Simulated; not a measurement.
# Single-point calculation, with input and output: C₂H₅FO

The run: single-point calculation of C₂H₅FO. Method and program: BHLYP/def2-SVP, RKS, dispersion D3(BJ)-ATM.

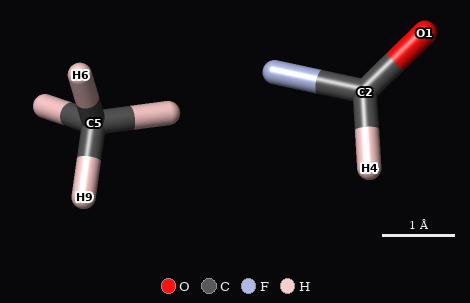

*The input geometry (stick view, seen at a tilt; atoms are numbered from 1 in the order of the input).*

Bond lengths as drawn: C–F 1.34 Å, C–H 1.09 to 1.10 Å and C–O 1.17 Å.

**Input**
```yaml
crystal:
  periodic: [false, false, false]
  atoms:
    - {symbol: O, position_ang: [-0.889680, 0.196020, 0.829980]}
    - {symbol: C, position_ang: [-0.049740, 0.073340, 0.022930]}
    - {symbol: F, position_ang: [0.584370, -1.090860, -0.181350]}
    - {symbol: H, position_ang: [0.355050, 0.821510, -0.671560]}
    - {symbol: C, position_ang: [1.243330, -3.685050, -2.512250]}
    - {symbol: H, position_ang: [1.708170, -3.686030, -1.526720]}
    - {symbol: H, position_ang: [0.230390, -3.290870, -2.435640]}
    - {symbol: H, position_ang: [1.208590, -4.703380, -2.898490]}
    - {symbol: H, position_ang: [1.826300, -3.059980, -3.188050]}
basis:
  gaussian:
    orbitals: def2-SVP
hamiltonian:
  xc: {name: BHLYP}
  dispersion: d3bjatm
```

Launched with:
```bash
dft run job.yaml --threads 1 --pin off --max-ram 2610MiB --events-out events.jsonl --progress --plain --runs-dir runs
```

**The program's output**
```
Functional definition: BHLYP
  name "BHLYP"
  parameter a = 0.5
  exchange = (1 - a)*b88_x + a*exact_x
  correlation = lyp_c
940 factors; their error is unknown
mean field evaluation 1: about -6905.4987 eV, gradient 5.0e1 eV
mean field evaluation 2: about -6903.9271 eV, gradient 6.0e1 eV
mean field evaluation 4: about -6910.4932 eV, gradient 2.0e0 eV
mean field evaluation 8: about -6910.5010 eV, gradient 5.5e-2 eV
mean field evaluation 16: about -6910.5507 eV, gradient 1.8e-5 eV
mean field -6910.55071797 eV, -253.9580547460 hartree, gradient 1.8e-5 eV, S^2 0.000000; 0 other end points of the search recorded, 0 dependent functions left out
reference -6910.55087392 eV, -253.9580604771 hartree; 17, 17 occupied and 64, 64 virtual orbitals, 940 factors
Total energy: -6910.64413315 eV, -253.9614876903 hartree
```

**Results in brief**

| quantity | value |
| --- | --- |
| outcome | converged |
| total energy | −253.961488 hartree |
| SCF energy | −253.958060 hartree |
| dispersion energy | −0.003427 hartree |
| basis functions | 81 |
| SCF solution under orbital rotations | stable |
| hardware | 1 thread of Intel Xeon @ 2.70GHz, 189 GiB of memory available, shared host |
| wall time | 1.7 s |
| peak memory | 0.14 GiB |
